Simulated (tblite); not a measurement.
**Run report: C$_{2}$H$_{11}$NOSi$_{2}$, geometry relaxation**

The run: geometry relaxation of C$_{2}$H$_{11}$NOSi$_{2}$. Method and program: GFN2-xTB geometry optimisation, gas phase (tblite 0.8.0).

It belongs to a series of runs on one base structure; here: constitutional isomer.

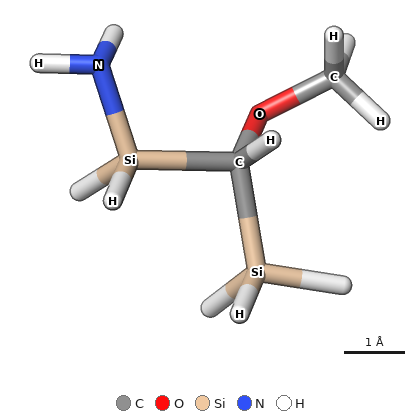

**Figure 1.** The starting structure (stick view, seen at a tilt).

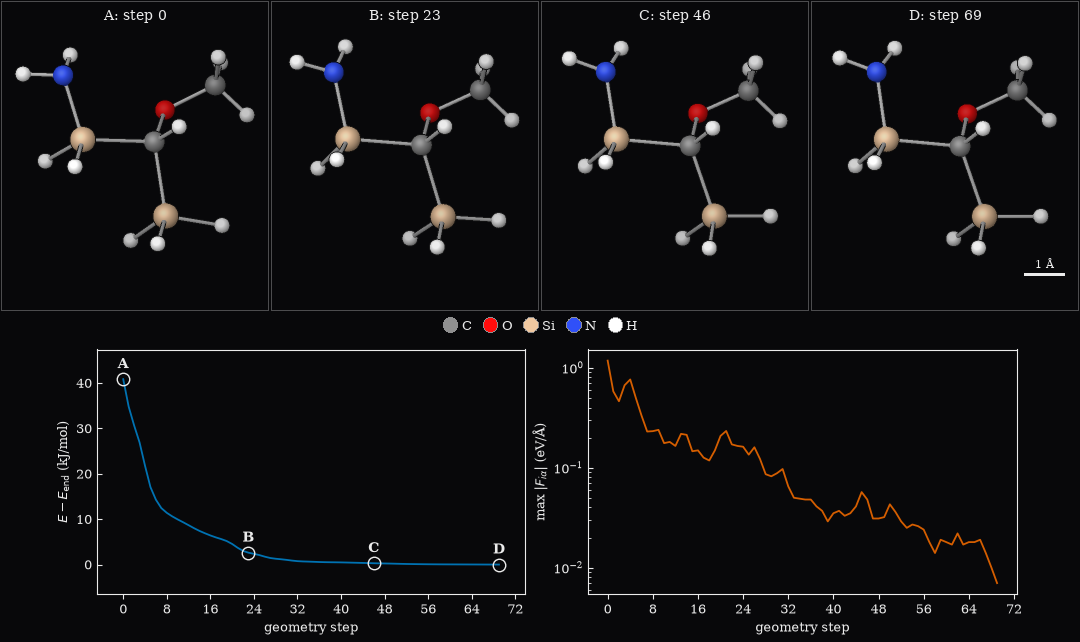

**Figure 2.** Frames of the relaxation (ball-and-stick view, seen at a tilt) above the curves, on which the letters mark them (steps are counted from 0).

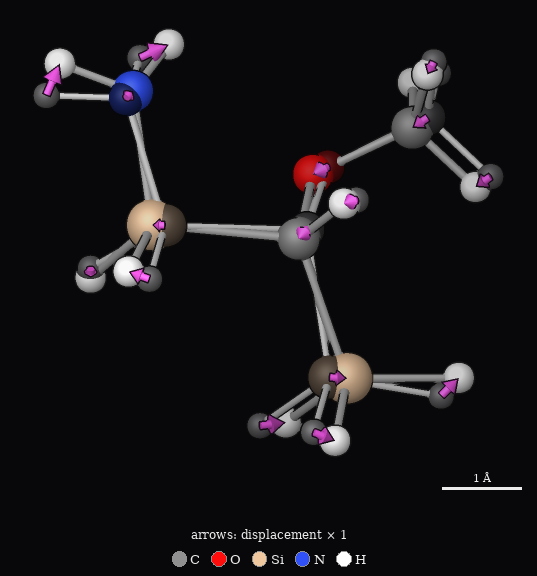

**Figure 3.** Start (faint) and end (solid) with the displacements as pink arrows, at true length (ball-and-stick view, seen at a tilt). The two geometries are laid on each other by the best rigid fit. After 69 geometry steps the energy has fallen by 40.9 kJ/mol. The largest force component goes from 1.2 to 0.007 eV/Å. The atom that moves furthest after the best rigid fit is H16 (0.44 Å). Largest moves by element: H 0.44 Å, O 0.26 Å, C 0.24 Å, Si 0.23 Å, N 0.16 Å. Among the contacts that change: Si4–H11 1.495 → 1.461 Å, Si5–H14 1.490 → 1.464 Å, Si4–H13 1.492 → 1.468 Å, Si5–N6 1.701 → 1.722 Å. Among the angles that change: Si4–C3–Si5 101.5° → 116.0°, N6–Si5–H15 104.8° → 116.1°, O2–C3–Si5 114.7° → 104.3°. (Atoms are counted from 1 in the order of the input.)

The input that produced these results follows, with the program's output.

### Input file
```
{"job": {"kind": "relax", "xc": "GFN2-xTB", "basis": "xTB"}, "charge": 0, "multiplicity": 1}
C     -1.824300     0.134200     1.612300
O     -0.665700    -0.467100     1.071900
C     -0.267700     0.076400    -0.200700
Si    -0.793100    -0.888400    -1.746100
Si     1.606400     0.205000    -0.456100
N      2.315100     1.065100     0.828300
H     -1.652800     1.201200     1.807200
H     -2.070400    -0.351600     2.562200
H     -2.671700     0.013400     0.928600
H     -0.671600     1.100800    -0.284800
H     -0.209000    -2.264500    -1.764700
H     -0.427100    -0.186400    -2.988200
H     -2.278200    -1.036500    -1.741200
H      1.975000     0.940400    -1.698500
H      2.268500    -1.106700    -0.438500
H      3.327000     0.955300     0.795400
H      2.032500     0.621500     1.703000
```

The first line tells a small driver script what to run in tblite; the rest is the geometry in Å.

Launched with:
```bash
OMP_NUM_THREADS=1 python <driver script> task.json out
```

### Output
```
step      E/eV     max force
  0    -552.80823    1.373
  1    -552.87096    0.745
  2    -552.91389    0.497
  3    -552.95273    0.679
  4    -553.00586    0.828
  5    -553.05475    0.599
  6    -553.08354    0.379
  7    -553.10277    0.263
  8    -553.11352    0.261
  9    -553.12163    0.257
 10    -553.12860    0.205
 11    -553.13503    0.200
 12    -553.14172    0.200
 13    -553.14858    0.225
 14    -553.15480    0.224
 15    -553.16017    0.183
 16    -553.16518    0.207
 17    -553.16959    0.165
 18    -553.17347    0.171
 19    -553.17798    0.204
 20    -553.18465    0.221
 21    -553.19322    0.267
 22    -553.20046    0.219
 23    -553.20456    0.170
 24    -553.20717    0.175
 25    -553.21004    0.193
 26    -553.21367    0.179
 27    -553.21670    0.146
 28    -553.21840    0.097
 29    -553.21958    0.092
 30    -553.22097    0.111
 31    -553.22261    0.116
 32    -553.22389    0.087
 33    -553.22456    0.051
 34    -553.22495    0.050
 35    -553.22539    0.049
 36    -553.22587    0.050
 37    -553.22622    0.042
 38    -553.22640    0.039
 39    -553.22654    0.034
 40    -553.22674    0.037
 41    -553.22702    0.038
 42    -553.22733    0.048
 43    -553.22764    0.050
 44    -553.22796    0.048
 45    -553.22833    0.063
 46    -553.22868    0.051
 47    -553.22896    0.039
 48    -553.22919    0.033
 49    -553.22944    0.043
 50    -553.22975    0.049
 51    -553.23007    0.045
 52    -553.23034    0.035
 53    -553.23054    0.034
 54    -553.23071    0.029
 55    -553.23087    0.027
 56    -553.23100    0.025
 57    -553.23110    0.021
 58    -553.23118    0.018
 59    -553.23124    0.021
 60    -553.23129    0.020
 61    -553.23133    0.019
 62    -553.23138    0.024
 63    -553.23143    0.019
 64    -553.23148    0.022
 65    -553.23152    0.021
 66    -553.23158    0.020
 67    -553.23163    0.016
 68    -553.23166    0.011
 69    -553.23168    0.009
```

### Trajectory as extended XYZ (Å, eV, eV/Å), 6 of the 70 frames kept, from step=0 to step=69
```
17
Properties=species:S:1:pos:R:3:forces:R:3 step=0 energy=-552.80823
C    -1.8243    0.1342    1.6123    0.2090  -0.1450  -0.1870
O    -0.6657   -0.4671    1.0719    0.0180   0.0220   0.0190
C    -0.2677    0.0764   -0.2007   -0.1090   0.5750  -0.3000
Si   -0.7931   -0.8884   -1.7461   -0.9300  -0.9290  -0.2500
Si    1.6064    0.2050   -0.4561    0.3290  -0.3070  -0.6810
N     2.3151    1.0651    0.8283    0.7010  -0.0700   1.1780
H    -1.6528    1.2012    1.8072   -0.0410  -0.0060  -0.0810
H    -2.0704   -0.3516    2.5622    0.2400  -0.0800  -0.2060
H    -2.6717    0.0134    0.9286   -0.0410   0.0850  -0.0010
H    -0.6716    1.1008   -0.2848    0.0870  -0.1450   0.0680
H    -0.2090   -2.2645   -1.7647   -0.1860   0.5480   0.0520
H    -0.4271   -0.1864   -2.9882    0.0110  -0.0150   0.2720
H    -2.2782   -1.0365   -1.7412    0.3640   0.0180  -0.0140
H     1.9750    0.9404   -1.6985   -0.2510  -0.2220   0.3610
H     2.2685   -1.1067   -0.4385   -0.2270  -0.2500  -0.3360
H     3.3270    0.9553    0.7954   -0.2020   0.4270   0.1180
H     2.0325    0.6215    1.7030    0.0280   0.4930  -0.0120
17
Properties=species:S:1:pos:R:3:forces:R:3 step=14 energy=-553.15480
C    -1.7648    0.1084    1.5446    0.0890  -0.0190  -0.0780
O    -0.6053   -0.4458    0.9907    0.0420  -0.0510  -0.0360
C    -0.2389    0.1048   -0.2894    0.1430   0.1230   0.0710
Si   -0.9195   -0.9139   -1.7436   -0.0260  -0.0140   0.0770
Si    1.6679    0.1458   -0.4110    0.0660   0.0020  -0.0260
N     2.3492    0.9960    0.9217   -0.0240   0.0450   0.0320
H    -1.6179    1.1794    1.7474   -0.0840  -0.0260   0.0170
H    -1.9518   -0.4192    2.4831    0.0110   0.0530  -0.1000
H    -2.6280   -0.0101    0.8759    0.0190   0.0000   0.0460
H    -0.5919    1.1418   -0.3501   -0.0490  -0.0140   0.0650
H    -0.3243   -2.2405   -1.6984    0.0370  -0.1350  -0.0130
H    -0.5230   -0.1994   -2.9511   -0.0240   0.0260  -0.1270
H    -2.3656   -1.0764   -1.7165   -0.2130   0.0470   0.0500
H     1.9870    0.9367   -1.6041    0.0910   0.0150   0.0300
H     2.1414   -1.2332   -0.5970    0.0400  -0.0030   0.0520
H     3.3460    1.1463    0.9316   -0.0470  -0.0120  -0.0240
H     2.0324    0.7910    1.8564   -0.0730  -0.0380  -0.0370
17
Properties=species:S:1:pos:R:3:forces:R:3 step=28 energy=-553.21840
C    -1.6876    0.0600    1.4727   -0.0130   0.0310  -0.0040
O    -0.5010   -0.4399    0.9321   -0.0010   0.0310  -0.0020
C    -0.1696    0.1335   -0.3512   -0.0200  -0.0170  -0.0290
Si   -1.0169   -0.8970   -1.7106    0.0140  -0.0170  -0.0750
Si    1.7382    0.1570   -0.4209    0.0330  -0.0130  -0.0080
N     2.2806    1.0302    0.9584   -0.0420   0.0200  -0.0050
H    -1.6041    1.1360    1.6748    0.0090   0.0370   0.0500
H    -1.8712   -0.4712    2.4067    0.0330  -0.0040  -0.0150
H    -2.5385   -0.0889    0.7980   -0.0150  -0.0530   0.0000
H    -0.5249    1.1709   -0.3752   -0.0010   0.0170   0.0200
H    -0.4887   -2.2571   -1.6638   -0.0130  -0.0360   0.0320
H    -0.7320   -0.2887   -3.0098   -0.0050   0.0430  -0.0130
H    -2.4748   -0.9551   -1.5352    0.0430   0.0220   0.0320
H     2.2322    0.9453   -1.5484   -0.0440   0.0030  -0.0860
H     2.1934   -1.2330   -0.5333    0.0360  -0.0490   0.0130
H     3.2653    1.2261    1.0409   -0.0240  -0.0190   0.0600
H     1.8925    0.7838    1.8549    0.0100   0.0050   0.0300
17
Properties=species:S:1:pos:R:3:forces:R:3 step=41 energy=-553.22702
C    -1.6739    0.0588    1.4672    0.0130  -0.0060   0.0070
O    -0.4825   -0.4244    0.9209    0.0100   0.0080  -0.0200
C    -0.1559    0.1380   -0.3677    0.0230   0.0100  -0.0210
Si   -1.0148   -0.8928   -1.7203    0.0050   0.0070   0.0370
Si    1.7539    0.1529   -0.4267   -0.0200  -0.0100  -0.0230
N     2.2549    1.0363    0.9639   -0.0060  -0.0030  -0.0060
H    -1.6079    1.1360    1.6762    0.0010  -0.0090  -0.0010
H    -1.8308   -0.4821    2.4000   -0.0180   0.0140   0.0210
H    -2.5283   -0.1124    0.8015    0.0090  -0.0040   0.0190
H    -0.5042    1.1796   -0.3941    0.0080  -0.0330   0.0060
H    -0.5203   -2.2659   -1.6529    0.0090   0.0060  -0.0090
H    -0.7577   -0.2822   -3.0235    0.0190   0.0070  -0.0140
H    -2.4645   -0.9179   -1.4977   -0.0300  -0.0020  -0.0120
H     2.2188    0.9213   -1.5842    0.0010  -0.0110   0.0130
H     2.2323   -1.2349   -0.5070   -0.0050   0.0100  -0.0060
H     3.2375    1.2216    1.0891   -0.0190  -0.0120   0.0240
H     1.8364    0.7801    1.8453    0.0020   0.0250  -0.0140
17
Properties=species:S:1:pos:R:3:forces:R:3 step=55 energy=-553.23087
C    -1.6488    0.0556    1.4838    0.0110  -0.0060  -0.0090
O    -0.4616   -0.4265    0.9261    0.0010  -0.0090  -0.0010
C    -0.1498    0.1288   -0.3693   -0.0260   0.0040   0.0070
Si   -1.0203   -0.8842   -1.7257    0.0010  -0.0060  -0.0140
Si    1.7579    0.1417   -0.4394   -0.0090   0.0050   0.0060
N     2.2269    1.0408    0.9515    0.0010   0.0020  -0.0050
H    -1.5924    1.1383    1.6672    0.0060  -0.0130  -0.0060
H    -1.7857   -0.4637    2.4329   -0.0030   0.0100  -0.0170
H    -2.5106   -0.1399    0.8347   -0.0040  -0.0050   0.0260
H    -0.4926    1.1708   -0.3897   -0.0060   0.0230  -0.0090
H    -0.5300   -2.2589   -1.6658   -0.0090  -0.0090  -0.0040
H    -0.7336   -0.2685   -3.0227   -0.0060  -0.0030   0.0190
H    -2.4759   -0.8995   -1.5262    0.0210   0.0070  -0.0030
H     2.2236    0.8985   -1.6022    0.0090   0.0140  -0.0070
H     2.2424   -1.2423   -0.5138    0.0010  -0.0150   0.0110
H     3.2061    1.1828    1.1390    0.0070  -0.0040   0.0060
H     1.7374    0.8384    1.8098    0.0050   0.0060   0.0000
17
Properties=species:S:1:pos:R:3:forces:R:3 step=69 energy=-553.23168
C    -1.6400    0.0502    1.4851    0.0010  -0.0010   0.0060
O    -0.4596   -0.4339    0.9167    0.0010   0.0000   0.0000
C    -0.1512    0.1286   -0.3764    0.0000   0.0050   0.0000
Si   -1.0214   -0.8845   -1.7319    0.0000   0.0030  -0.0030
Si    1.7571    0.1448   -0.4395    0.0030  -0.0030   0.0030
N     2.2247    1.0472    0.9502   -0.0030   0.0030  -0.0020
H    -1.5840    1.1344    1.6561    0.0000   0.0040  -0.0060
H    -1.7612   -0.4578    2.4416   -0.0020  -0.0050   0.0070
H    -2.5129   -0.1557    0.8545    0.0030  -0.0030   0.0000
H    -0.4969    1.1702   -0.3949   -0.0070   0.0060   0.0020
H    -0.5460   -2.2646   -1.6720    0.0000   0.0010  -0.0020
H    -0.7286   -0.2668   -3.0255   -0.0030  -0.0050  -0.0050
H    -2.4758   -0.8859   -1.5304    0.0000   0.0030  -0.0050
H     2.2340    0.8992   -1.6004   -0.0020  -0.0060   0.0010
H     2.2339   -1.2432   -0.4991    0.0050  -0.0020   0.0000
H     3.2038    1.1661    1.1540    0.0000   0.0000  -0.0030
H     1.7168    0.8637    1.8019    0.0040   0.0010   0.0070
```

### Summary

- outcome: converged
- total energy: −553.2317 eV
- hardware: 1 CPU thread, shared host
- wall time: 0.83 s
- peak memory: 0.18 GiB

Hardware used: one thread of Intel Xeon at 2.7 GHz. The machine was shared with other jobs.
